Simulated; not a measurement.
# Where the states of glassy 56SiO₂-26Al₂O₃-18BaO (mol %) lie

Glassy 56SiO₂-26Al₂O₃-18BaO (mol %). The cell has 114 atoms. It was melted and quenched with a classical force field, then relaxed with the functional used here. A PBE calculation by the program (a plane-wave cutoff of 420 eV and the Γ point alone). The curves show what each element contributes.

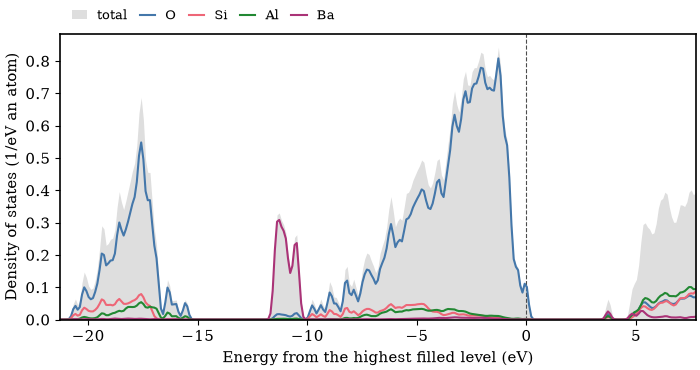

The gap between the highest filled and the lowest empty level is 3.7 eV. Only the Γ point was run; other k-points may narrow this a little. The uppermost 1.5 eV of filled states are almost all O p. Above the gap the curves fall short of the total, since atomic orbitals describe the empty states only in part. The lone peak at 3.7 eV is a single level: the Γ point catches only the bottom of that band, and more k-points would fill the empty stretch above it. PBE as a rule gives too small a gap. Another cell of the same composition would give somewhat different levels, above all at the edges of the gap, where single levels can stand apart from the rest.

Cost of the run (SCF and DOS, PBE, Ba6Al18Si19O71, 114 atoms, k-mesh 1×1×1, cutoff 420 eV): 39 s of wall time on 4 threads of Arm Neoverse V1, shared host.
